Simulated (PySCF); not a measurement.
# C$_{10}$H$_{13}$FO: what the fields show

Input file:

```
{"job": {"kind": "nmr", "xc": "PBE0", "basis": "pcSseg-1"}, "charge": 0, "multiplicity": 1}
C      3.017502     0.721371    -1.963967
C      1.778673     0.426415    -1.262493
C      0.736279     0.191824    -0.688947
C     -0.533017    -0.084142     0.000956
C     -1.107847    -1.445575    -0.457007
C     -0.210633    -2.633761    -0.160911
C     -0.344555    -0.053423     1.533198
C     -0.256039     1.370041     2.040260
O     -1.448521     2.089102     1.796140
C     -1.934011     1.941679     0.545529
C     -1.523572     1.005481    -0.317430
F     -2.032550     0.982448    -1.557331
H      2.818137     1.226670    -2.921887
H      3.666003     1.381968    -1.367407
H      3.583842    -0.198349    -2.181984
H     -1.303767    -1.379123    -1.537910
H     -2.088556    -1.569590     0.033310
H      0.786456    -2.494492    -0.606648
H     -0.077376    -2.792815     0.920153
H     -0.640068    -3.557012    -0.577314
H      0.563060    -0.606778     1.814043
H     -1.207423    -0.552148     2.005199
H     -0.096070     1.402405     3.126633
H      0.586710     1.889136     1.544565
H     -2.708497     2.665077     0.281069
```

Command:

```sh
OMP_NUM_THREADS=2 python probes_run.py task.json out
```

Geometry: PBE0-D3(BJ)/def2-SVP.

These are results of PySCF 2.14.0, PBE0/pcSseg-1, SCF density, gas phase, non-relativistic, not measurements.

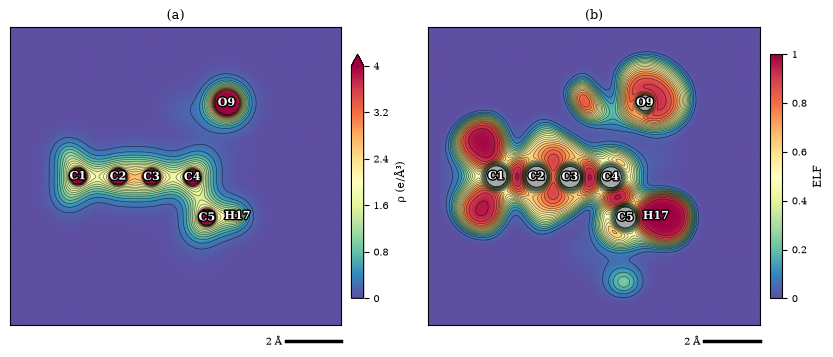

Figure 1. (a) total electron density; (b) electron localisation function on the plane of atoms C3, C4 and C5. Grey discs cover the atomic cores in the ELF map.

Q: Describe what can be read from this map.

A:
- Atoms in the plane: C, O and H.
- C–C (1.21 Å): ρ is about 2.6 e/Å³ halfway; the ELF peaks at about 0.85 between the atoms; a short, multiple covalent bond.
- C–H (1.10 Å): the density is about 1.9 e/Å³ at the midpoint; the ELF climbs to about 1 towards the hydrogen, as it does in any bond to H: an ordinary covalent bond to hydrogen.
- The ELF also peaks beside O9, away from the bonds: lone-pair regions.

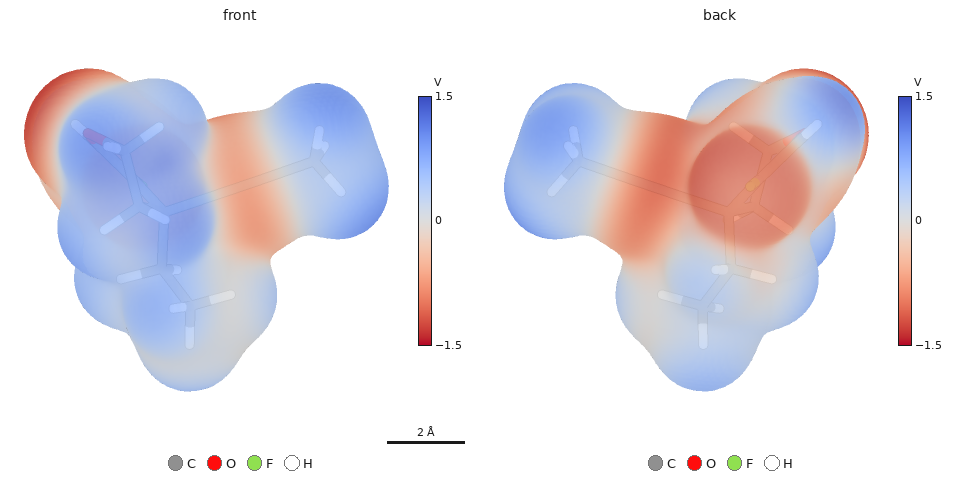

Figure 2. The molecular electrostatic potential painted on the density surface at 0.002 e/bohr³, seen from the front and from behind; the colour scale runs from red (negative) to blue (positive).

Q: Which sites attract a positive test charge, and which a negative one?

A: A positive charge is drawn to the negative regions and a negative charge to the positive ones. The most negative region (about −1.2 V, or −28 kcal/mol for a unit charge) lies over O9, the most positive (about +0.9 V, or +21 kcal/mol for a unit charge) over H14, H15, H23 and H25. O9 is a likely acceptor of a hydrogen bond.

Cost: the PBE0/pcSseg-1 NMR shielding run behind this (25 atoms in its input) needed 2.2 min of wall time on 2 threads of Intel Xeon at 2.7 GHz, with a peak memory of 2 GiB. The host was shared with other jobs, which can slow a run.
